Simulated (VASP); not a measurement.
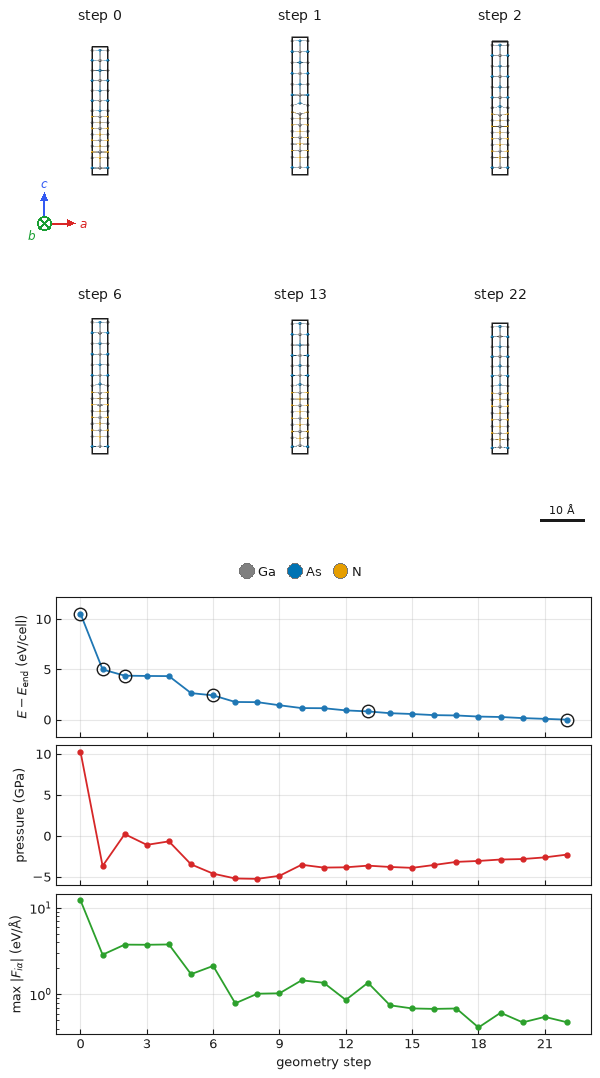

Frames of a relaxation of an interface cell of composition Ga2AsN, marked on the history of the run. The picture is a ball-and-stick view of the cell of the calculation (origin shifted), seen along the b axis.

The run lets cell and atoms move.

The calculation used VASP 6.6.1, Kohn-Sham DFT of a periodic cell, PBE, VASP PAW PBE potentials, recommended.

Input
```
SYSTEM = Ga2AsN
PREC = Accurate
ENCUT = 600
EDIFF = 1E-7
ISMEAR = 0
SIGMA = 0.05
LREAL = .False.
LASPH = .True.
NELM = 60
ALGO = Normal
ISIF = 3
LWAVE = .False.
LCHARG = .False.
GGA = PE
IBRION = 2
NSW = 40
EDIFFG = -0.02
LATTICE_CONSTRAINTS = .FALSE. .FALSE. .TRUE.
KPAR = 8
```

Launched with:
```bash
cat potpaw_PBE.64/Ga_d/POTCAR potpaw_PBE.64/As/POTCAR potpaw_PBE.64/N/POTCAR > POTCAR
mpirun -np 8 vasp_std > vasp.out
```

Q: Describe the path.

A: The run was cut off at its time limit before the relaxation converged, so the last structure is only a point on the way. After 22 geometry steps the energy has fallen by 10.540 eV per cell of the calculation. The largest force component goes from 12 to 0.48 eV/Å. Pressure: 10.28 GPa at the start and −2.28 GPa at the end. An As atom moves most relative to the cell: 0.82 Å along +c. Largest moves by element: As 0.82 Å, N 0.70 Å, Ga 0.67 Å. The drawn cell changes as follows: a unchanged at 3.626 Å, b unchanged at 5.129 Å, c 29.574 → 30.228 Å (+2.2 %); the volume changes by +2.2 %. Near-neighbour distances that change, for instance: Ga–N 2.661 → 1.970 Å, As–Ga 1.872 → 2.481 Å, Ga–Ga 2.729 → 3.009 Å, As–Ga 2.661 → 2.382 Å. Among the angles between lasting bonds that change: As–Ga–N 108.0° → 125.4°, Ga–N–Ga 93.6° → 106.6°, As–Ga–As 109.5° → 97.4°. From step 0 to 1: an As atom moves most (0.70 Å), volume +7.7 %, energy −5.548 eV per cell of the calculation. From step 1 to 2: Ga and As atoms move most (0.29 Å), volume −3.2 %, energy −0.616 eV per cell of the calculation. From step 2 to 6: an As atom moves most (0.24 Å), volume +1.4 %, energy −1.960 eV per cell of the calculation. From step 6 to 13: an N atom moves most (0.33 Å), volume −1.2 %, energy −1.596 eV per cell of the calculation. From step 13 to 22: a Ga atom moves most (0.32 Å), volume −2.0 %, energy −0.820 eV per cell of the calculation.

Time and hardware: the PBE cell relaxation behind this (32 atoms in its input) was stopped at its time limit after 2.5 h of wall time on 8 MPI ranks of Intel Xeon 6975P-C (Granite Rapids). The host was shared, so the time is rough.
